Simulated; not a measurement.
# Nb(100) with 4 layers of random Nb-Au, 2x2: scattering by chemical disorder, part 2 of 2

How strongly does chemical disorder scatter in Nb(100) with 4 layers of random Nb-Au, 2x2?

unnamed code; plane-wave DFT, PBE, PAW files; ballistic transport by layer matching (Landauer), zero bias; PAW set soft_1.

So far. Step 2 (With 4 alloy layers): Over the solved energies the transmission per spin lies between 3.05 and 3.17, out of 10.9 channels of the lead on average (up to 11.7).

### Step 3. With 8 alloy layers

r

System of this step: Nb(100) with 8 layers of random Nb-Au, 2x2. The cell holds 72 atoms: 48 Nb and 24 Au. Its edges and angles: a = 6.613 Å, b = 6.613 Å, c = 29.757 Å, α = 90.0°, β = 90.0°, γ = 90.0°. It derives from Nb. Regions: lead, 40 atoms (40 Nb); scattering region, 32 atoms (8 Nb and 24 Au). The structure is stacked along c, and the current runs across the ab planes.

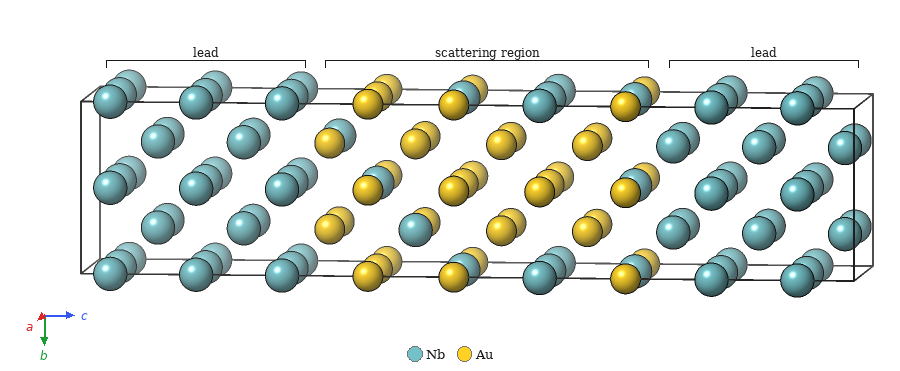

The cell of this step (niobium teal, gold yellow). Some periodic images of atoms are drawn too.

Input file input.yaml:

```yaml
crystal:
  lattice:
    - [6.6126, 0.0, 0.0]
    - [0.0, 6.6126, 0.0]
    - [0.0, 0.0, 29.7567]
  atoms:
    - { symbol: Nb, position: [0.0, 0.0, 0.0277777778] }
    - { symbol: Nb, position: [0.0, 0.5, 0.0277777778] }
    - { symbol: Nb, position: [0.5, 0.0, 0.0277777778] }
    - { symbol: Nb, position: [0.5, 0.5, 0.0277777778] }
    - { symbol: Nb, position: [0.25, 0.25, 0.0833333333] }
    - { symbol: Nb, position: [0.25, 0.75, 0.0833333333] }
    - { symbol: Nb, position: [0.75, 0.25, 0.0833333333] }
    - { symbol: Nb, position: [0.75, 0.75, 0.0833333333] }
    - { symbol: Nb, position: [0.0, 0.0, 0.1388888889] }
    - { symbol: Nb, position: [0.0, 0.5, 0.1388888889] }
    - { symbol: Nb, position: [0.5, 0.0, 0.1388888889] }
    - { symbol: Nb, position: [0.5, 0.5, 0.1388888889] }
    - { symbol: Nb, position: [0.25, 0.25, 0.1944444444] }
    - { symbol: Nb, position: [0.25, 0.75, 0.1944444444] }
    - { symbol: Nb, position: [0.75, 0.25, 0.1944444444] }
    - { symbol: Nb, position: [0.75, 0.75, 0.1944444444] }
    - { symbol: Nb, position: [0.0, 0.0, 0.25] }
    - { symbol: Nb, position: [0.0, 0.5, 0.25] }
    - { symbol: Nb, position: [0.5, 0.0, 0.25] }
    - { symbol: Nb, position: [0.5, 0.5, 0.25] }
    - { symbol: Nb, position: [0.25, 0.25, 0.3055555556] }
    - { symbol: Au, position: [0.25, 0.75, 0.3055555556] }
    - { symbol: Au, position: [0.75, 0.25, 0.3055555556] }
    - { symbol: Au, position: [0.75, 0.75, 0.3055555556] }
    - { symbol: Au, position: [0.0, 0.0, 0.3611111111] }
    - { symbol: Au, position: [0.0, 0.5, 0.3611111111] }
    - { symbol: Au, position: [0.5, 0.0, 0.3611111111] }
    - { symbol: Nb, position: [0.5, 0.5, 0.3611111111] }
    - { symbol: Au, position: [0.25, 0.25, 0.4166666667] }
    - { symbol: Au, position: [0.25, 0.75, 0.4166666667] }
    - { symbol: Au, position: [0.75, 0.25, 0.4166666667] }
    - { symbol: Nb, position: [0.75, 0.75, 0.4166666667] }
    - { symbol: Au, position: [0.0, 0.0, 0.4722222222] }
    - { symbol: Au, position: [0.0, 0.5, 0.4722222222] }
    - { symbol: Nb, position: [0.5, 0.0, 0.4722222222] }
    - { symbol: Au, position: [0.5, 0.5, 0.4722222222] }
    - { symbol: Au, position: [0.25, 0.25, 0.5277777778] }
    - { symbol: Au, position: [0.25, 0.75, 0.5277777778] }
    - { symbol: Au, position: [0.75, 0.25, 0.5277777778] }
    - { symbol: Au, position: [0.75, 0.75, 0.5277777778] }
    - { symbol: Nb, position: [0.0, 0.0, 0.5833333333] }
    - { symbol: Au, position: [0.0, 0.5, 0.5833333333] }
    - { symbol: Nb, position: [0.5, 0.0, 0.5833333333] }
    - { symbol: Au, position: [0.5, 0.5, 0.5833333333] }
    - { symbol: Au, position: [0.25, 0.25, 0.6388888889] }
    - { symbol: Au, position: [0.25, 0.75, 0.6388888889] }
    - { symbol: Au, position: [0.75, 0.25, 0.6388888889] }
    - { symbol: Au, position: [0.75, 0.75, 0.6388888889] }
    - { symbol: Au, position: [0.0, 0.0, 0.6944444444] }
    - { symbol: Au, position: [0.0, 0.5, 0.6944444444] }
    - { symbol: Nb, position: [0.5, 0.0, 0.6944444444] }
    - { symbol: Nb, position: [0.5, 0.5, 0.6944444444] }
    - { symbol: Nb, position: [0.25, 0.25, 0.75] }
    - { symbol: Nb, position: [0.25, 0.75, 0.75] }
    - { symbol: Nb, position: [0.75, 0.25, 0.75] }
    - { symbol: Nb, position: [0.75, 0.75, 0.75] }
    - { symbol: Nb, position: [0.0, 0.0, 0.8055555556] }
    - { symbol: Nb, position: [0.0, 0.5, 0.8055555556] }
    - { symbol: Nb, position: [0.5, 0.0, 0.8055555556] }
    - { symbol: Nb, position: [0.5, 0.5, 0.8055555556] }
    - { symbol: Nb, position: [0.25, 0.25, 0.8611111111] }
    - { symbol: Nb, position: [0.25, 0.75, 0.8611111111] }
    - { symbol: Nb, position: [0.75, 0.25, 0.8611111111] }
    - { symbol: Nb, position: [0.75, 0.75, 0.8611111111] }
    - { symbol: Nb, position: [0.0, 0.0, 0.9166666667] }
    - { symbol: Nb, position: [0.0, 0.5, 0.9166666667] }
    - { symbol: Nb, position: [0.5, 0.0, 0.9166666667] }
    - { symbol: Nb, position: [0.5, 0.5, 0.9166666667] }
    - { symbol: Nb, position: [0.25, 0.25, 0.9722222222] }
    - { symbol: Nb, position: [0.25, 0.75, 0.9722222222] }
    - { symbol: Nb, position: [0.75, 0.25, 0.9722222222] }
    - { symbol: Nb, position: [0.75, 0.75, 0.9722222222] }
kpoints:
  mp_grid: { grid: [4, 4, 1] }
hamiltonian:
  xc: pbe
  pseudopotentials: { kind: paw, paw: { folder: soft_1 } }
scf:
  occupations: { method: fermi_dirac, width: 0.1 }
output:
  transmission: { leads: [[0, 4]], kmesh: [8, 8], e_range: [-0.05, 0.05], de: 0.05 }
  write_potential: true
  write_density: true
  volumetric_format: npy
```

Run with:

```bash
$ dft run input.yaml --threads 4 --pin off --max-ram 15360MiB --backend cpu --events-out ev --progress --plain --runs-dir out
```

Numbers of over 12 decimals in the logs are rounded to 6 here.

Output:

```text
[...]
Crystal: 72 atoms, lattice volume = 1301.156 Å³
Basis set: ecut = 420 eV, 25467 PW (Γ)
Bands: 648, of which v1, the nominal top of the filled ones, is band 540 counted from 1 (539 counted from 0)
Symmetry: 1 space group operations
[...]
k-points: 10 of 16 (time reversal used)
[...]
SCF iter   1: F=—  HF=-534701.427619 eV  |F-HF|=—  |Δ(HF+E_count)|=         —  Δρ=4.41e-1  dr2=7.79e4  ethr=3.10e-3  ⟨swp⟩=5.1  Hψ=21457  notcnv=0
[...]
SCF iter  15: F=-534142.294460 eV  HF=-534142.294460 eV  |F-HF|=7.14e-8  |Δ(HF+E_count)|=   1.73e-8  Δρ=6.21e-7  dr2=7.44e-8  ethr=9.26e-12  ⟨swp⟩=10.7  Hψ=23968  notcnv=0
SCF 1 converged in 15 iterations: F = -534142.294460 eV  dr2 = 7.44e-8
[...]
transmission: 186 of 1802 steps passed
transmission: 363 of 1802 steps passed
[...]
transmission: 1802 of 1802 steps passed
SCF converged after 15 iterations
Free energy (F): -534142.294460 eV
[...]
Internal energy: -534139.879760 eV  (E = F + TS)
E sigma→0 (E₀):  -534141.087110 eV
Entropy (-TS):   -2.414700 eV (-33.537 meV/atom)
Fermi energy:    18.404538 eV
[...]
--- Band table (eV; the first three rows and the last of 10) ---
  k-point 0: bands = [... 536 lower, 18.6839, 18.6988, 18.7136, 18.7427, 18.7445, 18.7541, 18.7704, 18.8053, ... 104 higher]
  k-point 1: bands = [... 536 lower, 18.5050, 18.5231, 18.5632, 18.5883, 18.6161, 18.6596, 18.6626, 18.6883, ... 104 higher]
  k-point 2: bands = [... 536 lower, 18.3065, 18.3328, 18.3494, 18.3634, 18.3750, 18.3883, 18.3956, 18.4636, ... 104 higher]
  k-point 9: bands = [... 536 lower, 17.8706, 17.8901, 17.9334, 17.9841, 18.0011, 18.0383, 18.0581, 18.0671, ... 104 higher]
--- Transmission ---
  basis      : 385 plane waves across, 53 finite elements along
  points     : 34, standing for a mesh of 8 x 8
[...]
channels       : 1.085938e1 a spin
[...]
junction   : crystal 0 to crystal 0, 0.70 to 28.80 Å
    transmission   : 1.760453e0 a spin
[...]
```

Run time: 29 min. Hardware: 4 threads of Arm Neoverse V2, shared host; peak memory 9.4 GiB.

This step gave:

```
free energy                                   : -534142.2945 eV
energy at zero smearing                       : -534141.0871 eV
Fermi energy                                  : 18.40 eV
transmission per spin nearest the Fermi level : 1.760
step of the lead's potential                  : 15.3 meV
```

Per spin. Table of transmission, zone mean by energy, zero at the Fermi level:

```csv
energy (eV),"transmission, zone mean"
-0.0500,1.80
0.0000,1.76
0.0500,1.68
```

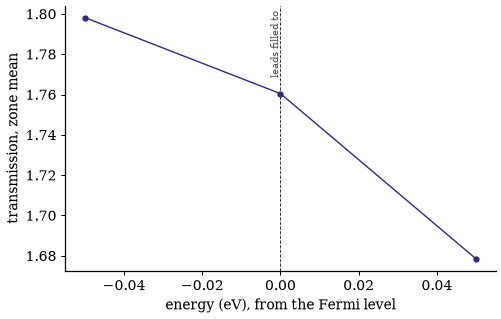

Transmission, zone mean against energy.

Over the solved energies the transmission per spin lies between 1.68 and 1.80, out of 11.0 channels of the lead on average (up to 11.7).

### Step 4. With 12 alloy layers

.

System of this step: Nb(100) with 12 layers of random Nb-Au, 2x2. The cell holds 88 atoms: 52 Nb and 36 Au. Its edges and angles: a = 6.613 Å, b = 6.613 Å, c = 36.369 Å, α = 90.0°, β = 90.0°, γ = 90.0°. It derives from Nb. Regions: lead, 40 atoms (40 Nb); scattering region, 48 atoms (36 Au and 12 Nb). The structure is stacked along c, and the current runs across the ab planes.

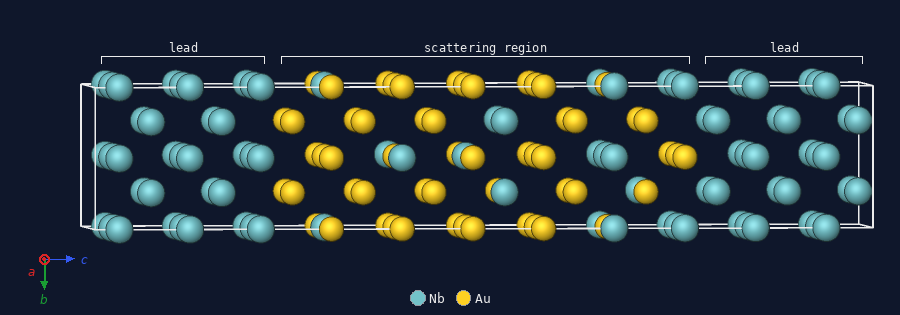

The cell of this step (niobium teal, gold yellow). Some periodic images of atoms are drawn too.

Input file input.yaml:

```yaml
crystal:
  lattice:
    - [6.6126, 0.0, 0.0]
    - [0.0, 6.6126, 0.0]
    - [0.0, 0.0, 36.3693]
  atoms:
    - { symbol: Nb, position: [0.0, 0.0, 0.0227272727] }
    - { symbol: Nb, position: [0.0, 0.5, 0.0227272727] }
    - { symbol: Nb, position: [0.5, 0.0, 0.0227272727] }
    - { symbol: Nb, position: [0.5, 0.5, 0.0227272727] }
    - { symbol: Nb, position: [0.25, 0.25, 0.0681818182] }
    - { symbol: Nb, position: [0.25, 0.75, 0.0681818182] }
    - { symbol: Nb, position: [0.75, 0.25, 0.0681818182] }
    - { symbol: Nb, position: [0.75, 0.75, 0.0681818182] }
    - { symbol: Nb, position: [0.0, 0.0, 0.1136363636] }
    - { symbol: Nb, position: [0.0, 0.5, 0.1136363636] }
    - { symbol: Nb, position: [0.5, 0.0, 0.1136363636] }
    - { symbol: Nb, position: [0.5, 0.5, 0.1136363636] }
    - { symbol: Nb, position: [0.25, 0.25, 0.1590909091] }
    - { symbol: Nb, position: [0.25, 0.75, 0.1590909091] }
    - { symbol: Nb, position: [0.75, 0.25, 0.1590909091] }
    - { symbol: Nb, position: [0.75, 0.75, 0.1590909091] }
    - { symbol: Nb, position: [0.0, 0.0, 0.2045454545] }
    - { symbol: Nb, position: [0.0, 0.5, 0.2045454545] }
    - { symbol: Nb, position: [0.5, 0.0, 0.2045454545] }
    - { symbol: Nb, position: [0.5, 0.5, 0.2045454545] }
    - { symbol: Au, position: [0.25, 0.25, 0.25] }
    - { symbol: Au, position: [0.25, 0.75, 0.25] }
    - { symbol: Au, position: [0.75, 0.25, 0.25] }
    - { symbol: Au, position: [0.75, 0.75, 0.25] }
    - { symbol: Au, position: [0.0, 0.0, 0.2954545455] }
    - { symbol: Au, position: [0.0, 0.5, 0.2954545455] }
    - { symbol: Nb, position: [0.5, 0.0, 0.2954545455] }
    - { symbol: Au, position: [0.5, 0.5, 0.2954545455] }
    - { symbol: Au, position: [0.25, 0.25, 0.3409090909] }
    - { symbol: Au, position: [0.25, 0.75, 0.3409090909] }
    - { symbol: Au, position: [0.75, 0.25, 0.3409090909] }
    - { symbol: Au, position: [0.75, 0.75, 0.3409090909] }
    - { symbol: Au, position: [0.0, 0.0, 0.3863636364] }
    - { symbol: Nb, position: [0.0, 0.5, 0.3863636364] }
    - { symbol: Au, position: [0.5, 0.0, 0.3863636364] }
    - { symbol: Au, position: [0.5, 0.5, 0.3863636364] }
    - { symbol: Au, position: [0.25, 0.25, 0.4318181818] }
    - { symbol: Au, position: [0.25, 0.75, 0.4318181818] }
    - { symbol: Au, position: [0.75, 0.25, 0.4318181818] }
    - { symbol: Au, position: [0.75, 0.75, 0.4318181818] }
    - { symbol: Au, position: [0.0, 0.0, 0.4772727273] }
    - { symbol: Au, position: [0.0, 0.5, 0.4772727273] }
    - { symbol: Au, position: [0.5, 0.0, 0.4772727273] }
    - { symbol: Nb, position: [0.5, 0.5, 0.4772727273] }
    - { symbol: Nb, position: [0.25, 0.25, 0.5227272727] }
    - { symbol: Au, position: [0.25, 0.75, 0.5227272727] }
    - { symbol: Nb, position: [0.75, 0.25, 0.5227272727] }
    - { symbol: Nb, position: [0.75, 0.75, 0.5227272727] }
    - { symbol: Au, position: [0.0, 0.0, 0.5681818182] }
    - { symbol: Au, position: [0.0, 0.5, 0.5681818182] }
    - { symbol: Au, position: [0.5, 0.0, 0.5681818182] }
    - { symbol: Au, position: [0.5, 0.5, 0.5681818182] }
    - { symbol: Au, position: [0.25, 0.25, 0.6136363636] }
    - { symbol: Au, position: [0.25, 0.75, 0.6136363636] }
    - { symbol: Au, position: [0.75, 0.25, 0.6136363636] }
    - { symbol: Au, position: [0.75, 0.75, 0.6136363636] }
    - { symbol: Nb, position: [0.0, 0.0, 0.6590909091] }
    - { symbol: Nb, position: [0.0, 0.5, 0.6590909091] }
    - { symbol: Au, position: [0.5, 0.0, 0.6590909091] }
    - { symbol: Nb, position: [0.5, 0.5, 0.6590909091] }
    - { symbol: Au, position: [0.25, 0.25, 0.7045454545] }
    - { symbol: Nb, position: [0.25, 0.75, 0.7045454545] }
    - { symbol: Au, position: [0.75, 0.25, 0.7045454545] }
    - { symbol: Au, position: [0.75, 0.75, 0.7045454545] }
    - { symbol: Nb, position: [0.0, 0.0, 0.75] }
    - { symbol: Au, position: [0.0, 0.5, 0.75] }
    - { symbol: Nb, position: [0.5, 0.0, 0.75] }
    - { symbol: Au, position: [0.5, 0.5, 0.75] }
    - { symbol: Nb, position: [0.25, 0.25, 0.7954545455] }
    - { symbol: Nb, position: [0.25, 0.75, 0.7954545455] }
    - { symbol: Nb, position: [0.75, 0.25, 0.7954545455] }
    - { symbol: Nb, position: [0.75, 0.75, 0.7954545455] }
    - { symbol: Nb, position: [0.0, 0.0, 0.8409090909] }
    - { symbol: Nb, position: [0.0, 0.5, 0.8409090909] }
    - { symbol: Nb, position: [0.5, 0.0, 0.8409090909] }
    - { symbol: Nb, position: [0.5, 0.5, 0.8409090909] }
    - { symbol: Nb, position: [0.25, 0.25, 0.8863636364] }
    - { symbol: Nb, position: [0.25, 0.75, 0.8863636364] }
    - { symbol: Nb, position: [0.75, 0.25, 0.8863636364] }
    - { symbol: Nb, position: [0.75, 0.75, 0.8863636364] }
    - { symbol: Nb, position: [0.0, 0.0, 0.9318181818] }
    - { symbol: Nb, position: [0.0, 0.5, 0.9318181818] }
    - { symbol: Nb, position: [0.5, 0.0, 0.9318181818] }
    - { symbol: Nb, position: [0.5, 0.5, 0.9318181818] }
    - { symbol: Nb, position: [0.25, 0.25, 0.9772727273] }
    - { symbol: Nb, position: [0.25, 0.75, 0.9772727273] }
    - { symbol: Nb, position: [0.75, 0.25, 0.9772727273] }
    - { symbol: Nb, position: [0.75, 0.75, 0.9772727273] }
kpoints:
  mp_grid: { grid: [4, 4, 1] }
hamiltonian:
  xc: pbe
  pseudopotentials: { kind: paw, paw: { folder: soft_1 } }
scf:
  occupations: { method: fermi_dirac, width: 0.1 }
output:
  transmission: { leads: [[0, 4]], kmesh: [8, 8], e_range: [-0.05, 0.05], de: 0.05 }
  write_potential: true
  write_density: true
  volumetric_format: npy
```

Output:

```text
[...]
Crystal: 88 atoms, lattice volume = 1590.301 Å³
Basis set: ecut = 420 eV, 31009 PW (Γ)
Bands: 816, of which v1, the nominal top of the filled ones, is band 680 counted from 1 (679 counted from 0)
Symmetry: 1 space group operations
[...]
k-points: 10 of 16 (time reversal used)
[...]
SCF iter   1: F=—  HF=-710753.915889 eV  |F-HF|=—  |Δ(HF+E_count)|=         —  Δρ=4.14e-1  dr2=9.57e4  ethr=3.10e-3  ⟨swp⟩=5.0  Hψ=27098  notcnv=0
[...]
SCF iter  15: F=-710165.348551 eV  HF=-710165.348551 eV  |F-HF|=1.56e-8  |Δ(HF+E_count)|=   1.42e-8  Δρ=5.08e-7  dr2=1.70e-8  ethr=7.35e-12  ⟨swp⟩=11.0  Hψ=29480  notcnv=0
SCF 1 converged in 15 iterations: F = -710165.348551 eV  dr2 = 1.70e-8
[...]
transmission: 222 of 2210 steps passed
transmission: 444 of 2210 steps passed
[...]
transmission: 2210 of 2210 steps passed
SCF converged after 15 iterations
Free energy (F): -710165.348551 eV
[...]
Internal energy: -710162.444786 eV  (E = F + TS)
E sigma→0 (E₀):  -710163.896668 eV
Entropy (-TS):   -2.903765 eV (-32.997 meV/atom)
Fermi energy:    18.542901 eV
[...]
--- Band table (eV; the first three rows and the last of 10) ---
  k-point 0: bands = [... 676 lower, 18.7552, 18.7603, 18.7775, 18.7834, 18.8042, 18.8193, 18.8380, 18.8709, ... 132 higher]
  k-point 1: bands = [... 676 lower, 18.5925, 18.6019, 18.6159, 18.6393, 18.6683, 18.6860, 18.6903, 18.7322, ... 132 higher]
  k-point 2: bands = [... 676 lower, 18.4501, 18.4743, 18.4829, 18.4920, 18.5161, 18.5228, 18.5421, 18.5736, ... 132 higher]
  k-point 9: bands = [... 676 lower, 18.1280, 18.1405, 18.1897, 18.2034, 18.2243, 18.2889, 18.3548, 18.4342, ... 132 higher]
--- Transmission ---
  basis      : 385 plane waves across, 65 finite elements along
  points     : 34, standing for a mesh of 8 x 8
[...]
channels       : 1.085938e1 a spin
[...]
junction   : crystal 0 to crystal 0, 0.70 to 35.41 Å
    transmission   : 1.443323e0 a spin
[...]
```

It took 41 min on 4 threads; peak memory 10 GiB.

Numbers from this step:

| Quantity | Value |
| --- | --- |
| free energy | -710165.3486 eV |
| energy at zero smearing | -710163.8967 eV |
| Fermi energy | 18.54 eV |
| transmission per spin nearest the Fermi level | 1.443 |
| step of the lead's potential | 12.6 meV |

Per spin. Transmission, zone mean against energy, zero at the Fermi level:

```csv
energy (eV),"transmission, zone mean"
-0.0500,1.46
0.0000,1.44
0.0500,1.37
```

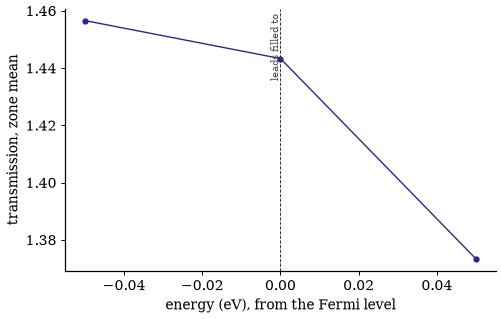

Transmission, zone mean against energy.

Over the solved energies the transmission per spin lies between 1.37 and 1.46, out of 11.0 channels of the lead on average (up to 11.7).

### Step 5. The fit

.

This step: plane-wave DFT, PBE, PAW files; ballistic transport by layer matching (Landauer), zero bias; residual resistivity from the slope of the area resistance, atoms on the host's lattice; PAW set soft_1.

Numbers from this step:

```
resistivity           : 162.0 µΩ cm
intercept             : 0.3481 fΩ m²
scatter about the fit : 0.1612 fΩ m²
```

Resistance, by row:

```csv
run,length (Å),T,channels N,RA (fΩ m²)
n4,6.613,3.098,10.92,1.305
n8,13.23,1.746,10.96,2.718
n12,19.84,1.424,10.96,3.447
```

Table of area resistance by length of the alloy:

```csv
length of the alloy (Å),area resistance (fΩ m²)
6.61,1.31
13.23,2.72
19.84,3.45
```

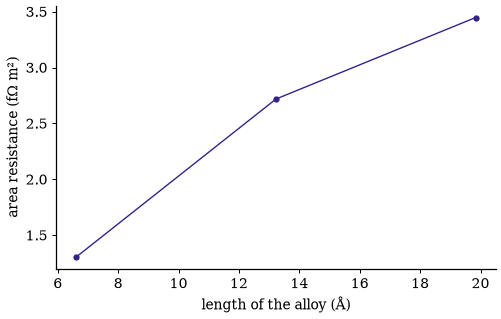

Area resistance, plotted against length of the alloy.

The area resistance goes from 1.3 to 3.4 fΩ m² between 6.6 and 19.8 Å, a slope of 162 µΩ cm.

By hand from the end points: (3.447 − 1.305) fΩ m² / (19.84 − 6.61) Å = 162 µΩ cm, since 1 fΩ m² per Å is 1000 µΩ cm.

### Step 6. Summary of results

```yaml
resistivity_from_the_slope: 162 µΩ cm
area_resistance_over_6p61_a: 1.31 fΩ m²
area_resistance_over_13p2_a: 2.72 fΩ m²
area_resistance_over_19p8_a: 3.45 fΩ m²
```

**Reading.** The slope gives 162 µΩ cm. The points scatter by 0.16 fΩ m² about the line, with one random draw a length in a 2x2 cell, so the slope is a rough value. Read with a model of isotropic scattering on a spherical Fermi surface and the lead's 1.9×10¹⁵ S/m², this slope means a mean free path near 2.4 Å (a rough figure, since the alloy's own channel count differs); over these lengths the model's slope is within 3 % of its bulk resistivity, though a free path of a few ångströms strains the picture. The atoms sit on the host's lattice, so scattering by size misfit is left out. With 75 % of Au, whose own structure is another, this is a hypothetical phase. Spin-orbit coupling is left out, which matters for Au.

[Logs are printed without paths, hosts, clocks, repeated set-up lines and the standing remarks that a program may print on its own settings, such as how far it seeks lower states.]

[Hosts, paths, dates, database ids (printed as entryN), source tags and the programs' standing remarks are cut or masked in the printed files.]
